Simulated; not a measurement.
**SmBeB4: one candidate of a structure search**

Aim: relax a trial structure of SmBeB4 and see where it ends.

Program: an electronic-structure code. Level of theory: DFT PBE, scalar-relativistic, plane waves, PAW; 4f electrons in the core of a trivalent norm-conserving potential. These are calculated values, not measurements.

### 1 The system as given

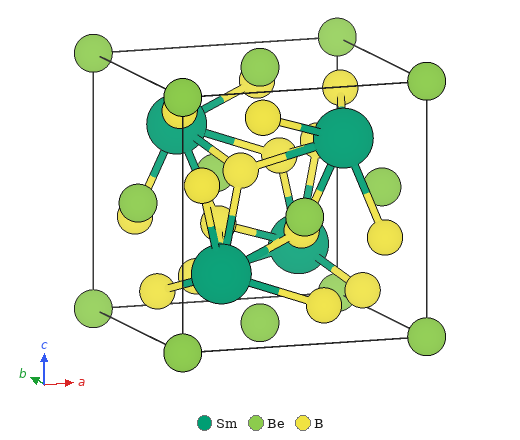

The starting structure, seen slightly off an axis (samarium teal, beryllium green, boron yellow). Atoms on the faces are drawn again on the opposite ones. The cell drawn here is the conventional one.

Coordinates:

```cif
data_structure
_symmetry_space_group_name_H-M 'P 1'
_symmetry_Int_Tables_number 1
_cell_length_a 4.4360
_cell_length_b 4.4360
_cell_length_c 4.4360
_cell_angle_alpha 60.000
_cell_angle_beta 60.000
_cell_angle_gamma 60.000
_cell_volume 61.72
loop_
_atom_site_label
_atom_site_type_symbol
_atom_site_fract_x
_atom_site_fract_y
_atom_site_fract_z
_atom_site_occupancy
Sm1 Sm 0.75000 0.75000 0.75000 1
Be1 Be 0.00000 0.00000 0.00000 1
B1 B 0.37500 0.37500 0.87500 1
B2 B 0.37500 0.87500 0.37500 1
B3 B 0.87500 0.37500 0.37500 1
B4 B 0.37500 0.37500 0.37500 1
```

Recipe of the guess: species swapped into a database cell of MgInCu4 (F-43m, No. 216), with Be on the Mg sites, Sm on the In sites and B on the Cu sites. The dimensions are guesses.

### 2 The guess as it stands, on a coarse mesh

input.yaml

```yaml
crystal:
  lattice:
    - [0.0, 3.13671362, 3.13671362]
    - [3.13671362, 0.0, 3.13671362]
    - [3.13671362, 3.13671362, 0.0]
  atoms:
    - { symbol: Sm, position: [0.75, 0.75, 0.75] }
    - { symbol: Be, position: [0.0, 0.0, 0.0] }
    - { symbol: B, position: [0.375, 0.375, 0.875] }
    - { symbol: B, position: [0.375, 0.875, 0.375] }
    - { symbol: B, position: [0.875, 0.375, 0.375] }
    - { symbol: B, position: [0.375, 0.375, 0.375] }
basis:
  ecutwfc: 690
kpoints:
  mp_grid: { grid: [6, 6, 6] }
hamiltonian:
  xc: pbe
  pseudopotentials:
    kind: paw
    paw: { Sm: "pseudopotentials/pbe/nc/lanthanide_3plus/Sm.nc.paw" }
scf:
  occupations: { method: gaussian, width: 0.1 }
  lower_state_search: "off"
output:
  forces: true
  stress: true
  eigenvalues: true
```

Run with:

```sh
$ dft run input.yaml --threads 1 --pin off --max-ram 2560MiB --backend cpu --events-out ev --progress --plain --runs-dir out
```

The program printed, shortened:

```text
Warning: RAYON_NUM_THREADS=1 ignored (pool sized by the plan → 1); use --threads N
Sm: read from a norm-conserving record beside PAW files; such a site has no one-centre terms, and under a hybrid no exact exchange with its core (scaled_semilocal), whatever hamiltonian.pseudopotentials.frozen_core_exchange says
[...]
Pseudopotentials: kind: paw
Pseudopotential: Sm, nc, valence charge 11, recommended cutoff 680.284656 eV (normal), <dir>
Pseudopotential: Be, paw, valence charge 2, recommended cutoff 420 eV (normal), Be.paw
Pseudopotential: B, paw, valence charge 3, recommended cutoff 420 eV (normal), B.paw
Functional definition: PBE
[...]
Crystal: 6 atoms, lattice volume = 61.724 Å³
Basis set: ecut = 690 eV, 2637 PW (Γ), exchange–correlation on 80×80×80 points (8 copies of the dense FFT grid, shifted against one another)
Bands: 19, of which v1, the nominal top of the filled ones, is band 13 counted from 1 (12 counted from 0)
Symmetry: 24 space group operations
Space group: F-43m (ITA 216), of the structure as read, at distance tolerance 4.0e-5 Å
k-points: 16 of 216 (time reversal used)
[...]
SCF iter   1: F=—  HF=-1801.048880 eV  |F-HF|=—  |Δ(HF+E_count)|=         —  Δρ=3.40e-2  dr2=1.36e0  ethr=3.10e-3  ⟨swp⟩=6.5  Hψ=1791  notcnv=0
[...]
SCF iter   6: F=-1800.572983 eV  HF=-1800.572983 eV  |F-HF|=1.00e-8  |Δ(HF+E_count)|=   4.23e-7  Δρ=9.29e-6  dr2=4.43e-8  ethr=4.00e-10  ⟨swp⟩=10.7  Hψ=1875  notcnv=0
[...]
SCF converged after 6 iterations
Free energy (F): -1800.572983 eV
[...]
E sigma→0 (E₀):  -1800.561514 eV
Entropy (-TS):   -0.022938 eV (-3.823 meV/atom)
Fermi energy:    11.850348 eV
[...]
--- Forces (eV/Å), atoms counted from 1 ---
  atom   1  Sm    -0.00000000     0.00000000     0.00000000
  atom   2  Be     0.00000000    -0.00000000     0.00000000
  atom   3  B      0.01761455     0.01761455    -0.01761455
  atom   4  B      0.01761455    -0.01761455     0.01761455
  atom   5  B     -0.01761455     0.01761455     0.01761455
  atom   6  B     -0.01761455    -0.01761455    -0.01761455
[...]
--- Stress (GPa, compression-positive) ---
       -3.427346       0.000000      -0.000000
        0.000000      -3.427346       0.000000
       -0.000000       0.000000      -3.427346
  P = ⅓ Tr σ = -3.4273 GPa (-34.273 kbar)
--- Band table (eV; the first three rows and the last of 16) ---
  k-point 0: bands = ["-27.5780", "-7.4231", "-7.4231", "-7.4231", "-0.6469", "5.7010", "6.7623", "6.7623", "6.7623", "8.7765", "8.7765", "9.4098", "9.4098", "9.4098", "12.1478", "15.9586", "15.9586", "15.9586", "19.6358"]
[...]
```

It took 7.7 s on 1 thread of Intel Xeon at 2.50GHz (Skylake/Cascade Lake), shared host; peak memory 0.33 GiB.

Read-out: pressure -3.4 GPa, largest force 0.03 eV/Å, gap on this mesh none (metal). The coarse relaxation is skipped.

### 3 Full relaxation

input.yaml, as its differences from that of step 2:

```diff
@@ -15,3 +15,3 @@
 kpoints:
-  mp_grid: { grid: [6, 6, 6] }
+  mp_grid: { grid: [10, 10, 10] }
 hamiltonian:
@@ -23,3 +23,2 @@
   occupations: { method: gaussian, width: 0.1 }
-  lower_state_search: "off"
 output:
@@ -28 +27,6 @@
   eigenvalues: true
+relax:
+  adjacent_minimum: "off"
+  f_tol: 0.01
+  max_steps: 80
+  cell: { stress_tol: 0.05 }
```

Run with:

```sh
$ dft run input.yaml --threads 1 --pin off --max-ram 2560MiB --backend cpu --events-out ev --progress --plain --runs-dir out
```

The program printed:

```text
Warning: RAYON_NUM_THREADS=1 ignored (pool sized by the plan → 1); use --threads N
Sm: read from a norm-conserving record beside PAW files; such a site has no one-centre terms, and under a hybrid no exact exchange with its core (scaled_semilocal), whatever hamiltonian.pseudopotentials.frozen_core_exchange says
Engine: dft, x86_64-unknown-linux-gnu
[... 5 set-up lines as earlier in the session ...]
  parameter kappa = 0.804
  parameter beta = 0.06672455060314922
  exchange = pbe_x(kappa = kappa, mu = beta*pi^2/3)
  correlation = pbe_c(beta = beta)
Crystal: 6 atoms, lattice volume = 61.724 Å³
Basis set: ecut = 690 eV, 2637 PW (Γ), exchange–correlation on 80×80×80 points (8 copies of the dense FFT grid, shifted against one another)
Bands: 19, of which v1, the nominal top of the filled ones, is band 13 counted from 1 (12 counted from 0)
[... 2 set-up lines as earlier in the session ...]
k-points: 47 of 1000 (time reversal used)
Non-local potential: Sm, projectors of the file, l = 0: 2, l = 1: 2, l = 2: 2, l = 3: 1
Non-local potential: Be, projectors of the file, l = 0: 2, l = 1: 2, l = 2: 1
Non-local potential: B, projectors of the file, l = 0: 2, l = 1: 2, l = 2: 1
PAW form: soft (Blöchl's): semilocal exchange-correlation on the pseudo side does not see the compensation charge
PAW one-centre angular grid: Be, 110 points (default); XC on 64 Gauss nodes
PAW one-centre angular grid: B, 110 points (default); XC on 64 Gauss nodes
Initial density: superposition of atomic densities (chi_scale 0.1, normalization cell, long waves kept (reshape's long-wave potential 0.00 eV rms))
Initial wavefunctions: pseudopotential atomic-orbital guess
Functional: x = pbe(κ = 0.804, μ = 0.2195149727645171), c = pbe(β = 0.06672455060314922)
SCF iter   1: F=—  HF=-1801.065006 eV  |F-HF|=—  |Δ(HF+E_count)|=         —  Δρ=3.37e-2  dr2=1.32e0  ethr=3.10e-3  ⟨swp⟩=6.6  Hψ=5252  notcnv=0
preconditioner: auto → Kerker (q_TF=auto, 2.347 Å⁻¹)  [metal: Δε(μ)=0.022 eV  Ē_g=11.968 eV  σ=0.100 eV  W_gap=0.12  n_scr=14 (ndim 8)  ℏωp=22.7 eV  f_vac=0.000  D(μ)=4.55/eV (n_scr^D=58)]
SCF iter   2: F=—  HF=-1800.772557 eV  |F-HF|=—  |Δ(HF+E_count)|=   2.92e-1  Δρ=2.02e-2  dr2=4.88e-1  ethr=3.10e-3  ⟨swp⟩=2.0  Hψ=1596  notcnv=0  defer=44
SCF iter   3: F=—  HF=-1800.603294 eV  |F-HF|=—  |Δ(HF+E_count)|=   1.69e-1  Δρ=2.03e-3  dr2=3.12e-3  ethr=1.95e-3  ⟨swp⟩=2.9  Hψ=1607  notcnv=0  defer=60
SCF iter   4: F=—  HF=-1800.601548 eV  |F-HF|=—  |Δ(HF+E_count)|=   1.75e-3  Δρ=2.81e-4  dr2=3.35e-5  ethr=1.25e-5  ⟨swp⟩=2.5  Hψ=1388  notcnv=0  defer=64
SCF iter   5: F=—  HF=-1800.601542 eV  |F-HF|=—  |Δ(HF+E_count)|=   6.21e-6  Δρ=7.11e-5  dr2=2.48e-6  ethr=1.34e-7  ⟨swp⟩=2.9  Hψ=1529  notcnv=0  defer=64
SCF iter   6: F=-1800.601542 eV  HF=-1800.601542 eV  |F-HF|=5.58e-9  |Δ(HF+E_count)|=   3.43e-7  Δρ=7.90e-6  dr2=2.99e-8  ethr=4.00e-10  ⟨swp⟩=11.3  Hψ=5468  notcnv=0
SCF 1 converged in 6 iterations: F = -1800.601542 eV  dr2 = 2.99e-8
relax step   1: F+E_penalty+E_count = -1800.60154183 eV  Δ(F+E_penalty+E_count) = +0.000e0 eV  max|allowed force component| = 2.492e-2 eV/Å  Δτ_max = 0.0000 Å  P = -2.935 GPa  Ω = 61.724 Å³  (6 SCF iters, dr2 threshold 1.00e-7 eV, accepted)
Crystal: 6 atoms, lattice volume = 60.163 Å³
Basis set: ecut = 690 eV, 2445 PW (Γ), exchange–correlation on 80×80×80 points (8 copies of the dense FFT grid, shifted against one another)
Initial density: handed on by an earlier stage of this run
Initial wavefunctions: those handed on with the density
iter 1 solved again at ethr=3.37e-6 eV; its pass at ethr=3.10e-3 eV (dr2=8.42e-4 eV) is discarded
SCF iter   1: F=—  HF=-1800.614515 eV  |F-HF|=—  |Δ(HF+E_count)|=         —  Δρ=1.05e-3  dr2=8.46e-4  ethr=3.37e-6  ⟨swp⟩=3.2  Hψ=7026  notcnv=0
preconditioner: auto → Kerker (q_TF=auto, 2.357 Å⁻¹)  [metal: Δε(μ)=0.036 eV  Ē_g=11.818 eV  σ=0.100 eV  W_gap=0.20  n_scr=14 (ndim 8)  ℏωp=23.0 eV  f_vac=0.000  D(μ)=4.62/eV (n_scr^D=58)]
SCF iter   2: F=—  HF=-1800.614309 eV  |F-HF|=—  |Δ(HF+E_count)|=   2.06e-4  Δρ=6.12e-4  dr2=3.09e-4  ethr=3.37e-6  ⟨swp⟩=1.0  Hψ=895  notcnv=0
SCF iter   3: F=—  HF=-1800.614207 eV  |F-HF|=—  |Δ(HF+E_count)|=   1.01e-4  Δρ=5.51e-5  dr2=2.44e-6  ethr=1.23e-6  ⟨swp⟩=2.0  Hψ=1242  notcnv=0
SCF iter   4: F=-1800.614207 eV  HF=-1800.614207 eV  |F-HF|=6.59e-8  |Δ(HF+E_count)|=   7.19e-7  Δρ=1.16e-5  dr2=1.13e-7  ethr=2.40e-9  ⟨swp⟩=7.9  Hψ=5261  notcnv=0
SCF 2 converged in 4 iterations: F = -1800.614207 eV  dr2 = 1.13e-7
relax step   2: F+E_penalty+E_count = -1800.61420663 eV  Δ(F+E_penalty+E_count) = -1.266e-2 eV  max|allowed force component| = 3.382e-2 eV/Å  Δτ_max = 0.0020 Å  P = +0.502 GPa  Ω = 60.163 Å³  energy of the carried Pulay correction = +5.026e-5 eV  (4 SCF iters, dr2 threshold 6.00e-7 eV, accepted)
Crystal: 6 atoms, lattice volume = 60.360 Å³
iter 1 solved again at ethr=3.84e-7 eV; its pass at ethr=3.10e-3 eV (dr2=9.60e-5 eV) is discarded
SCF iter   1: F=—  HF=-1800.615021 eV  |F-HF|=—  |Δ(HF+E_count)|=         —  Δρ=2.72e-4  dr2=9.54e-5  ethr=3.84e-7  ⟨swp⟩=3.0  Hψ=6225  notcnv=0
preconditioner: auto → Kerker (q_TF=auto, 2.356 Å⁻¹)  [metal: Δε(μ)=0.030 eV  Ē_g=11.798 eV  σ=0.100 eV  W_gap=0.17  n_scr=14 (ndim 8)  ℏωp=22.9 eV  f_vac=0.000  D(μ)=4.63/eV (n_scr^D=58)]
SCF iter   2: F=—  HF=-1800.615000 eV  |F-HF|=—  |Δ(HF+E_count)|=   2.08e-5  Δρ=1.62e-4  dr2=3.61e-5  ethr=3.82e-7  ⟨swp⟩=1.1  Hψ=900  notcnv=0
SCF iter   3: F=-1800.614989 eV  HF=-1800.614989 eV  |F-HF|=2.39e-7  |Δ(HF+E_count)|=   1.12e-5  Δρ=2.52e-5  dr2=4.11e-7  ethr=2.40e-9  ⟨swp⟩=5.9  Hψ=5401  notcnv=0
SCF 3 converged in 3 iterations: F = -1800.614989 eV  dr2 = 4.11e-7
relax step   3: F+E_penalty+E_count = -1800.61498908 eV  Δ(F+E_penalty+E_count) = -7.825e-4 eV  max|allowed force component| = 3.993e-2 eV/Å  Δτ_max = 0.0018 Å  P = +0.042 GPa  Ω = 60.360 Å³  energy of the carried Pulay correction = +4.385e-5 eV  (3 SCF iters, dr2 threshold 6.00e-7 eV, accepted)
[... from here on, the SCF cycles and remarks between the steps are left out ...]
relax step   4: F+E_penalty+E_count = -1800.62656151 eV  Δ(F+E_penalty+E_count) = -1.157e-2 eV  max|allowed force component| = 1.291e-1 eV/Å  Δτ_max = 0.0232 Å  P = -1.072 GPa  Ω = 60.893 Å³  energy of the carried Pulay correction = +2.658e-5 eV  (5 SCF iters, dr2 threshold 9.97e-8 eV, accepted)
relax step   5: F+E_penalty+E_count = -1800.71667075 eV  Δ(F+E_penalty+E_count) = -9.011e-2 eV  max|allowed force component| = 3.765e-1 eV/Å  Δτ_max = 0.0578 Å  P = -2.125 GPa  Ω = 61.853 Å³  energy of the carried Pulay correction = -4.086e-6 eV  (5 SCF iters, dr2 threshold 6.00e-7 eV, accepted)
relax step   6: F+E_penalty+E_count = -1801.36764686 eV  Δ(F+E_penalty+E_count) = -6.510e-1 eV  max|allowed force component| = 5.413e-1 eV/Å  Δτ_max = 0.1605 Å  P = -1.598 GPa  Ω = 65.033 Å³  energy of the carried Pulay correction = -1.024e-4 eV  (6 SCF iters, dr2 threshold 6.00e-7 eV, accepted)
relax step   7: F+E_penalty+E_count = -1799.67989557 eV  Δ(F+E_penalty+E_count) = +1.688e0 eV  max|allowed force component| = 4.474e0 eV/Å  Δτ_max = 0.1967 Å  P = +18.202 GPa  Ω = 67.513 Å³  energy of the carried Pulay correction = -1.758e-4 eV  (7 SCF iters, dr2 threshold 6.00e-7 eV, rejected (line search))
relax step   8: F+E_penalty+E_count = -1801.43453367 eV  Δ(F+E_penalty+E_count) = -6.689e-2 eV  max|allowed force component| = 3.603e-1 eV/Å  Δτ_max = 0.0222 Å  P = -1.072 GPa  Ω = 65.569 Å³  energy of the carried Pulay correction = -1.185e-4 eV  (8 SCF iters, accepted)
relax step   9: F+E_penalty+E_count = -1801.47367644 eV  Δ(F+E_penalty+E_count) = -3.914e-2 eV  max|allowed force component| = 2.170e-2 eV/Å  Δτ_max = 0.0334 Å  P = -0.167 GPa  Ω = 66.513 Å³  energy of the carried Pulay correction = -1.466e-4 eV  (5 SCF iters, dr2 threshold 6.00e-7 eV, accepted)
relax step  10: F+E_penalty+E_count = -1801.47395555 eV  Δ(F+E_penalty+E_count) = -2.791e-4 eV  max|allowed force component| = 7.772e-4 eV/Å  Δτ_max = 0.0023 Å  P = +0.029 GPa  Ω = 66.308 Å³  energy of the carried Pulay correction = -1.405e-4 eV  (4 SCF iters, dr2 threshold 6.94e-8 eV, accepted)
Initial wavefunctions: pseudopotential atomic-orbital guess (no wavefunctions were taken with the density)
iter 1 solved again at ethr=6.94e-6 eV; its pass at ethr=3.10e-3 eV (dr2=1.73e-3 eV) is discarded
SCF iter   1: F=—  HF=-1801.474275 eV  |F-HF|=—  |Δ(HF+E_count)|=         —  Δρ=4.67e-5  dr2=9.46e-8  ethr=6.94e-6  ⟨swp⟩=3.1  Hψ=7348  notcnv=0
eigensolver tolerance schedule: the retry pair's looser diagonalisation over-reported the residual by 18331.39 of it (diagonalisation noise at an unbounded share of the residual, at the tolerance the schedule requests for it); recorded, not acted on — ethr = c·dr2/N_el stays at c = 1.0e-1
preconditioner: auto → Kerker (q_TF=auto, 2.319 Å⁻¹)  [metal: Δε(μ)=0.025 eV  Ē_g=11.657 eV  σ=0.100 eV  W_gap=0.14  n_scr=14 (ndim 8)  ℏωp=21.9 eV  f_vac=0.000  D(μ)=3.54/eV (n_scr^D=26)]
SCF iter   2: F=—  HF=-1801.474272 eV  |F-HF|=—  |Δ(HF+E_count)|=   2.76e-6  Δρ=2.46e-5  dr2=3.58e-8  ethr=3.78e-10  ⟨swp⟩=4.1  Hψ=2405  notcnv=0
SCF iter   3: F=—  HF=-1801.474272 eV  |F-HF|=—  |Δ(HF+E_count)|=   2.01e-7  Δρ=4.93e-6  dr2=2.26e-9  ethr=1.43e-10  ⟨swp⟩=2.1  Hψ=1498  notcnv=0
SCF iter   4: F=—  HF=-1801.474272 eV  |F-HF|=—  |Δ(HF+E_count)|=   7.93e-9  Δρ=4.88e-7  dr2=8.41e-11  ethr=9.03e-12  ⟨swp⟩=2.0  Hψ=1482  notcnv=0
SCF iter   5: F=-1801.474272 eV  HF=-1801.474272 eV  |F-HF|=6.82e-13  |Δ(HF+E_count)|=  1.32e-11  Δρ=8.42e-8  dr2=3.94e-12  ethr=1.00e-12  ⟨swp⟩=6.8  Hψ=4007  notcnv=0
SCF 11 converged in 5 iterations: F = -1801.474272 eV  dr2 = 3.94e-12
relax step  11: F+E_penalty+E_count = -1801.47427225 eV  Δ(F+E_penalty+E_count) = -3.167e-4 eV  max|allowed force component| = 7.562e-4 eV/Å  Δτ_max = 0.0000 Å  P = +0.041 GPa  Ω = 66.308 Å³  stress off target by 4.14e-2 GPa  SCF on the basis re-selected at this cell (its energy is not comparable with the rows above)  (5 SCF iters)
basis re-selected at this cell: Δ(F+E_penalty+E_count) = -3.167e-4 eV, ΔP = +0.013 GPa vs the last step (what re-selecting the basis moved, of the pressure what is left beyond the Pulay correction that the steps carried, after the strain that the cell walked since its last selection, with what the two solves' SCF thresholds leave and, on support functions, any second-order correction that the steps lacked; it is no measure of the basis error at this ecutwfc). This SCF's stress stands 4.14e-2 GPa from its target on what of the cell is left free (relax.cell.stress_tol is 5.00e-2 GPa) and its largest allowed force component is 7.56e-4 eV/Å (relax.f_tol is 1.00e-2 eV/Å): within both
SCF converged after 5 iterations
Free energy (F): -1801.474272 eV
Harris-Foulkes:  -1801.474272 eV  (|F-HF|=6.82e-13)
Internal energy: -1801.456565 eV  (E = F + TS)
E sigma→0 (E₀):  -1801.465419 eV
Entropy (-TS):   -0.017707 eV (-2.951 meV/atom)
Fermi energy:    10.347776 eV
--- Per-component energies (eV) ---
  E_band       = -16.334091
  E_kinetic    = 465.215077
  E_local      = -500.961020  (includes V_loc(G=0)·N_el)
  E_nonlocal   = 85.109351
  E_hartree    = 151.290378
  E_xc         = -417.286298
  E_vxc        = -356.902890  (∫ρ·V_xc dr)
  E_paw        = -373.112312  (= ΣΔE_a)
  E_vpaw       = -11.375350  (= ΣTr[D̂ρ^β])
  E_aug_tail   = -0.000002  (compensation charges beyond the density's cutoff)
  E_ewald      = -1211.711740
  E_smearing   = -0.017707  (= −TS)
  E_closure    = -0.000000  (closes the sum)
  Σ components = -1801.474272   (vs F -1801.474272, Δ=0.00e0)
--- Forces (eV/Å), atoms counted from 1 ---
  atom   1  Sm    -0.00000000     0.00000000     0.00000000
  atom   2  Be     0.00000000     0.00000000     0.00000000
  atom   3  B     -0.00075623    -0.00075623     0.00075623
  atom   4  B     -0.00075623     0.00075623    -0.00075623
  atom   5  B      0.00075623    -0.00075623    -0.00075623
  atom   6  B      0.00075623     0.00075623     0.00075623
  max |Σ_I F_I| component: 7.22e-16 eV/Å
--- Stress (GPa, compression-positive) ---
        0.041378      -0.000000      -0.000000
       -0.000000       0.041378       0.000000
       -0.000000       0.000000       0.041378
  P = ⅓ Tr σ = 0.0414 GPa (0.414 kbar)
--- Band table (eV; the first three rows and the last of 47) ---
  k-point 0: bands = ["-29.1713", "-8.8308", "-8.8308", "-8.8308", "-2.9300", "4.4871", "5.7491", "5.7491", "5.7491", "7.6568", "7.6568", "7.6568", "8.0457", "8.0457", "11.1432", "15.0939", "15.0939", "15.0939", "18.9519"]
  k-point 1: bands = ["-29.1706", "-8.8599", "-8.8337", "-8.8337", "-2.8541", "4.1789", "5.5701", "5.5701", "5.7420", "7.6315", "7.6315", "8.0216", "8.4815", "8.4815", "11.4570", "14.6228", "14.9795", "14.9795", "18.3662"]
  k-point 2: bands = ["-29.1688", "-8.9341", "-8.8412", "-8.8412", "-2.6496", "3.5182", "5.1948", "5.1948", "5.8019", "7.8767", "7.8767", "8.7885", "9.2723", "9.2723", "12.3176", "13.6636", "14.5213", "14.5213", "17.6882"]
  k-point 46: bands = ["-29.1617", "-9.0135", "-8.9720", "-8.9368", "-2.2384", "3.7025", "3.9268", "3.9947", "7.0194", "8.1631", "8.9082", "9.5136", "10.3674", "12.6565", "13.0217", "13.1146", "13.2400", "15.3135", "15.9124"]
--- Relaxed structure (10 steps of the walk, 9 accepted, 1 SCFs on fresh bases) ---
  F+E_penalty+E_count = -1801.47427225 eV   max|allowed force component| = 7.562e-4 eV/Å   (the final SCF, on the basis selected at the relaxed cell)
  cell:  # Å, volume = 66.3082 Å³
    - [4.748499773176763e-33, 3.212518641144723, 3.212518641144723]
    - [3.212518641144723, 1.2198176900995938e-33, 3.212518641144723]
    - [3.212518641144723, 3.212518641144723, 5.5540767616179466e-33]
  atoms:
    - { symbol: Sm, position: [0.75, 0.75, 0.75] }
    - { symbol: Be, position: [-1.3480314064162054e-18, 7.834712447547176e-19, 5.415168897569366e-19] }
    - { symbol: B, position: [0.34752932096016376, 0.34752932096016376, 0.9574120371195085] }
    - { symbol: B, position: [0.34752932096016376, 0.9574120371195085, 0.34752932096016376] }
    - { symbol: B, position: [0.9574120371195085, 0.34752932096016376, 0.34752932096016376] }
    - { symbol: B, position: [0.34752932096016376, 0.34752932096016376, 0.34752932096016376] }
```

Wall time 4.6 min (1 thread of Intel Xeon at 2.50GHz (Skylake/Cascade Lake), shared host); peak memory 0.42 GiB.

The steps of the relaxation:

```
step  E - E(step 1) (eV/cell)  largest force component (eV/Å)  pressure (GPa)  volume (Å³)
   1                   0.0000                          0.0249           -2.94        61.72
   2                  -0.0127                          0.0338            0.50        60.16
   3                  -0.0134                          0.0399            0.04        60.36
   4                  -0.0250                          0.1291           -1.07        60.89
   5                  -0.1151                          0.3765           -2.12        61.85
   6                  -0.7661                          0.5413           -1.60        65.03
   7                   0.9216                          4.4737           18.20        67.51
   8                  -0.8330                          0.3603           -1.07        65.57
   9                  -0.8721                          0.0217           -0.17        66.51
  10                  -0.8724                          0.0008            0.03        66.31
  11                  -0.8727                          0.0008            0.04        66.31
```

Step 1 is the start. Step 11 repeats the geometry before it on a plane-wave basis chosen anew for that cell, so its energy need not be comparable with the rows above. Step 7 was tried and not accepted.

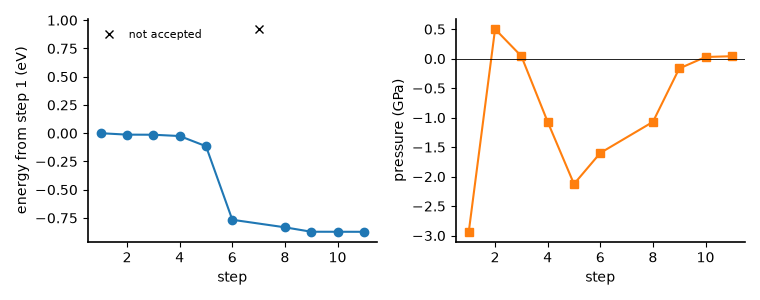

Energy and pressure along the relaxation.

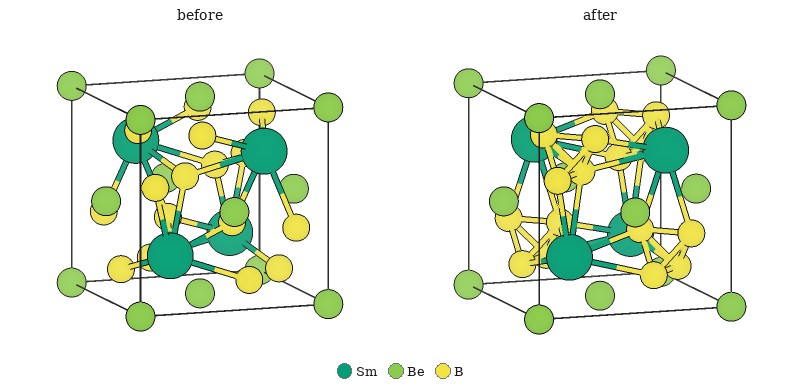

The structure before (left) and after (right) the relaxation, drawn at the same scale.

Lengths and angles in the start's conventional setting:

|  | before | after | change |
| --- | --- | --- | --- |
| a (Å) | 6.273 | 6.425 | +2.4 % |
| b (Å) | 6.273 | 6.425 | +2.4 % |
| c (Å) | 6.273 | 6.425 | +2.4 % |
| volume (Å³/atom) | 10.29 | 11.05 | +7.4 % |
| shortest distance (Å) | 2.218 | 1.772 | -20.1 % |
| space group (0.01 Å) | F-43m | F-43m | same |

Forces and stress were held to the start's 24 operations: a distortion of lower symmetry was not tested.

(Continued in part 2 of 2.)
